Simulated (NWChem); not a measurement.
# SrF (charge +1): single-point calculation (part 1 of 2)

SrF, charge +1, computed with CCSD(T)/def2-TZVPP, RHF, core potentials def2-TZVPP (NWChem 7.3.0).

The geometry is that of the parent species in another charge or spin state. The geometry comes from this level: PBE0-D4/def2-TZVP.

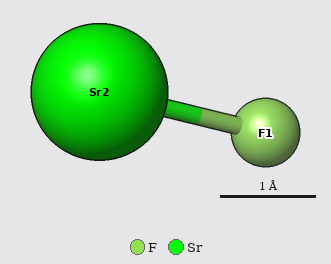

Figure 1. The structure as given in the input (ball-and-stick view, seen at a tilt; atoms are numbered from 1 in the order of the input). Sticks mark near contacts.

**The input**
```
START fsr
TITLE "FSr energy"
memory 2200 mb
charge 1

GEOMETRY units angstrom noautosym nocenter noautoz
  load fsr.xyz
END

BASIS spherical bse
  * library def2-TZVPP
END

ECP bse
  Sr library def2-TZVPP
END

SCF
  thresh 1e-08
  maxiter 80
END

CCSD
  freeze core 1
  maxiter 60
END

TASK ccsd(t) energy
```

**File fsr.xyz**
```
2
FSr energy
F      0.000000     0.000000    -0.069330
Sr     0.000000     0.000000     2.012350
```

Launch command:
```bash
nwchem fsr.nw > fsr.out
```

**The program's output**
```
Northwest Computational Chemistry Package (NWChem) 7.3.0
             --------------------------------------------------------

           Job information
           ---------------

    nwchem branch   = 7.3.0
    use scalapack   = T
    input           = fsr.nw
    prefix          = fsr.
    data base       = ./fsr.db
    status          = startup
    nproc           =        1

           Memory information
           ------------------

    heap     =     72089598 doubles =      550.0 Mbytes
    stack    =     72089595 doubles =      550.0 Mbytes
    global   =    144179200 doubles =     1100.0 Mbytes (distinct from heap & stack)
    total    =    288358393 doubles =     2200.0 Mbytes
    verify   = yes
    hardfail = no

           Directory information
           ---------------------

  0 permanent = .
  0 scratch   = .

                                NWChem Input Module
                                -------------------

                                    FSr energy
                                    ----------

 Scaling coordinates for geometry "geometry" by  1.889725989
 (inverse scale =  0.529177249)

                             Geometry "geometry" -> ""
                             -------------------------

 Output coordinates in angstroms (scale by  1.889725989 to convert to a.u.)

  No.       Tag          Charge          X              Y              Z
 ---- ---------------- ---------- -------------- -------------- --------------
    1 F                    9.0000     0.00000000     0.00000000    -0.06933000
    2 Sr                  38.0000     0.00000000     0.00000000     2.01235000

      Atomic Mass
      -----------

      F                 18.998400
      Sr                87.905600

 Effective nuclear repulsion energy (a.u.)      86.9387317733

            Nuclear Dipole moment (a.u.)
            ----------------------------
        X                 Y               Z
 ---------------- ---------------- ----------------
     0.0000000000     0.0000000000   143.3268912134

            XYZ format geometry
            -------------------
     2
 geometry
 F                     0.00000000     0.00000000    -0.06933000
 Sr                    0.00000000     0.00000000     2.01235000

 ==============================================================================
                                internuclear distances
 ------------------------------------------------------------------------------
       center one      |      center two      | atomic units |  angstroms
 ------------------------------------------------------------------------------
    2 Sr               |   1 F                |     3.93380  |     2.08168
 ------------------------------------------------------------------------------
                         number of included internuclear distances:          1
 ==============================================================================

 Summary of "ao basis" -> "" (spherical)
 ------------------------------------------------------------------------------
       Tag                 Description            Shells   Functions and Types
 ---------------- ------------------------------  ------  ---------------------
 *                         def2-TZVPP                 on all atoms

                 ECP       "ecp basis" -> "" (cartesian)
                -----
  [basis functions not shown]

                      Basis "ao basis" -> "ao basis" (spherical)
                      -----
  [basis functions not shown]

 Summary of "ao basis" -> "ao basis" (spherical)
 ------------------------------------------------------------------------------
       Tag                 Description            Shells   Functions and Types
 ---------------- ------------------------------  ------  ---------------------
 F                         def2-TZVPP               11       31   5s3p2d1f
 Sr                        def2-TZVPP               14       40   6s4p3d1f

                                 NWChem SCF Module
                                 -----------------

                                    FSr energy

  ao basis        = "ao basis"
  functions       =    71
  atoms           =     2
  closed shells   =     9
  open shells     =     0
  charge          =   1.00
  wavefunction    = RHF
  input vectors   = atomic
  output vectors  = ./fsr.movecs
  use symmetry    = F
  symmetry adapt  = F

 Summary of "ao basis" -> "ao basis" (spherical)
 ------------------------------------------------------------------------------
       Tag                 Description            Shells   Functions and Types
 ---------------- ------------------------------  ------  ---------------------
 F                         def2-TZVPP               11       31   5s3p2d1f
 Sr                        def2-TZVPP               14       40   6s4p3d1f

 Forming initial guess at       0.0s

      Superposition of Atomic Density Guess
      -------------------------------------

 Sum of atomic energies:        -134.28265853

 Renormalizing density from      19.00 to     18

      Non-variational initial energy
      ------------------------------

 Total energy =    -125.661434
 1-e energy   =    -221.794807
 2-e energy   =      73.254759
 HOMO         =      -1.167224
 LUMO         =      -0.371754

 Starting SCF solution at       0.2s

 ----------------------------------------------
         Quadratically convergent ROHF

 Convergence threshold     :          1.000E-08
 Maximum no. of iterations :           80
 Final Fock-matrix accuracy:          1.000E-10
 ----------------------------------------------

              iter       energy          gnorm     gmax       time
             ----- ------------------- --------- --------- --------
                 1     -129.3620190527  3.08D+00  1.05D+00      0.4
                 2     -129.6936746638  6.38D-01  2.15D-01      0.7
                 3     -129.7147533353  2.97D-01  1.18D-01      0.9
                 4     -129.7172881239  8.25D-02  3.09D-02      1.4
                 5     -129.7175469347  4.49D-03  1.92D-03      2.2
                 6     -129.7175487761  7.49D-06  2.68D-06      3.7
                 7     -129.7175487761  2.19D-10  7.09D-11      5.7

       Final RHF  results
       ------------------

         Total SCF energy =   -129.717548776130
      One-electron energy =   -233.041731227370
      Two-electron energy =     80.445568826680
 Nuclear repulsion energy =     22.878613624559

        Time for solution =      5.5s

             Final eigenvalues
             -----------------

              1
    1  -26.3237
    2   -2.1655
    3   -1.6043
    4   -1.3138
    5   -1.3138
    6   -1.2918
    7   -0.6917
    8   -0.6854
    9   -0.6854
   10   -0.1857
   11   -0.1229
   12   -0.1229
   13   -0.1097
   14   -0.0919
   15   -0.0919
   16   -0.0464
   17   -0.0464
   18   -0.0325
   19   -0.0066

                       ROHF Final Molecular Orbital Analysis
                       -------------------------------------

 Vector    2  Occ=2.000000D+00  E=-2.165507D+00
              MO Center=  2.6D-14, -9.6D-15,  2.0D+00, r^2= 6.1D-01
   Bfn.  Coefficient  Atom+Function         Bfn.  Coefficient  Atom+Function
  ----- ------------  ---------------      ----- ------------  ---------------
    34      0.805477  2 Sr s                 33     -0.548688  2 Sr s
    35      0.431068  2 Sr s

 Vector    3  Occ=2.000000D+00  E=-1.604326D+00
              MO Center= -2.4D-15,  8.3D-16,  8.8D-02, r^2= 5.8D-01
   Bfn.  Coefficient  Atom+Function         Bfn.  Coefficient  Atom+Function
  ----- ------------  ---------------      ----- ------------  ---------------
     4      0.492789  1 F  s                  3      0.349503  1 F  s
     5      0.252684  1 F  s                  2     -0.249667  1 F  s

 Vector    4  Occ=2.000000D+00  E=-1.313772D+00
              MO Center=  6.3D-15,  5.8D-15,  2.0D+00, r^2= 8.0D-01
   Bfn.  Coefficient  Atom+Function         Bfn.  Coefficient  Atom+Function
  ----- ------------  ---------------      ----- ------------  ---------------
    39      0.695085  2 Sr py                38      0.435471  2 Sr px
    42      0.186127  2 Sr py

 Vector    5  Occ=2.000000D+00  E=-1.313772D+00
              MO Center=  1.2D-14, -5.3D-15,  2.0D+00, r^2= 8.0D-01
   Bfn.  Coefficient  Atom+Function         Bfn.  Coefficient  Atom+Function
  ----- ------------  ---------------      ----- ------------  ---------------
    38      0.695085  2 Sr px                39     -0.435471  2 Sr py
    41      0.186127  2 Sr px

 Vector    6  Occ=2.000000D+00  E=-1.291783D+00
              MO Center= -9.2D-14,  3.1D-14,  1.9D+00, r^2= 1.1D+00
   Bfn.  Coefficient  Atom+Function         Bfn.  Coefficient  Atom+Function
  ----- ------------  ---------------      ----- ------------  ---------------
    40      0.800713  2 Sr pz                43      0.212047  2 Sr pz

 Vector    7  Occ=2.000000D+00  E=-6.916702D-01
              MO Center=  3.2D-14, -3.4D-14,  6.6D-02, r^2= 8.8D-01
   Bfn.  Coefficient  Atom+Function         Bfn.  Coefficient  Atom+Function
  ----- ------------  ---------------      ----- ------------  ---------------
     8      0.465925  1 F  pz                11      0.418406  1 F  pz
    14      0.294071  1 F  pz                40      0.198687  2 Sr pz
    34     -0.154190  2 Sr s

 Vector    8  Occ=2.000000D+00  E=-6.854028D-01
              MO Center= -9.3D-15, -4.9D-15, -1.5D-02, r^2= 6.3D-01
   Bfn.  Coefficient  Atom+Function         Bfn.  Coefficient  Atom+Function
  ----- ------------  ---------------      ----- ------------  ---------------
     6      0.403255  1 F  px                 9      0.351179  1 F  px
    12      0.259556  1 F  px                 7      0.241683  1 F  py
    10      0.210472  1 F  py                13      0.155560  1 F  py

 Vector    9  Occ=2.000000D+00  E=-6.854028D-01
              MO Center= -3.2D-14,  5.4D-14, -1.5D-02, r^2= 6.3D-01
   Bfn.  Coefficient  Atom+Function         Bfn.  Coefficient  Atom+Function
  ----- ------------  ---------------      ----- ------------  ---------------
     7      0.403255  1 F  py                10      0.351179  1 F  py
    13      0.259556  1 F  py                 6     -0.241683  1 F  px
     9     -0.210472  1 F  px                12     -0.155560  1 F  px

 Vector   10  Occ=0.000000D+00  E=-1.857127D-01
              MO Center=  2.8D-13, -1.4D-13,  3.0D+00, r^2= 6.5D+00
   Bfn.  Coefficient  Atom+Function         Bfn.  Coefficient  Atom+Function
  ----- ------------  ---------------      ----- ------------  ---------------
    37      0.569048  2 Sr s                 36      0.529033  2 Sr s
    35     -0.308988  2 Sr s                 46      0.249266  2 Sr pz
    34     -0.239550  2 Sr s                 49      0.187966  2 Sr pz

 Vector   11  Occ=0.000000D+00  E=-1.228516D-01
              MO Center=  5.3D-13, -3.7D-13,  3.0D+00, r^2= 9.8D+00
   Bfn.  Coefficient  Atom+Function         Bfn.  Coefficient  Atom+Function
  ----- ------------  ---------------      ----- ------------  ---------------
    48      0.598625  2 Sr py                47      0.341774  2 Sr px
    45      0.271852  2 Sr py                61      0.258331  2 Sr d -1
    44      0.155209  2 Sr px                39     -0.150526  2 Sr py

 Vector   12  Occ=0.000000D+00  E=-1.228516D-01
              MO Center= -1.7D-13,  2.7D-13,  3.0D+00, r^2= 9.8D+00
   Bfn.  Coefficient  Atom+Function         Bfn.  Coefficient  Atom+Function
  ----- ------------  ---------------      ----- ------------  ---------------
    47      0.598625  2 Sr px                48     -0.341774  2 Sr py
    44      0.271852  2 Sr px                63     -0.258331  2 Sr d  1
    45     -0.155209  2 Sr py                38     -0.150526  2 Sr px

 Vector   13  Occ=0.000000D+00  E=-1.096717D-01
              MO Center=  1.8D-13,  7.8D-15,  3.1D+00, r^2= 8.9D+00
   Bfn.  Coefficient  Atom+Function         Bfn.  Coefficient  Atom+Function
  ----- ------------  ---------------      ----- ------------  ---------------
    49      0.607892  2 Sr pz                62      0.453443  2 Sr d  0
    36     -0.283811  2 Sr s                 57      0.265122  2 Sr d  0

 Vector   14  Occ=0.000000D+00  E=-9.192898D-02
              MO Center= -6.9D-13, -1.3D-13,  2.0D+00, r^2= 6.8D+00
   Bfn.  Coefficient  Atom+Function         Bfn.  Coefficient  Atom+Function
  ----- ------------  ---------------      ----- ------------  ---------------
    60      0.447814  2 Sr d -2              55      0.333430  2 Sr d -2
    64      0.333450  2 Sr d  2              50      0.247084  2 Sr d -2
    59      0.248278  2 Sr d  2              54      0.183983  2 Sr d  2
```

Time and hardware: the NWChem run behind this (2 atoms in its input) took 54 s of wall time on one thread of Intel Xeon at 2.6 GHz (Ice Lake). The host was shared with other jobs.
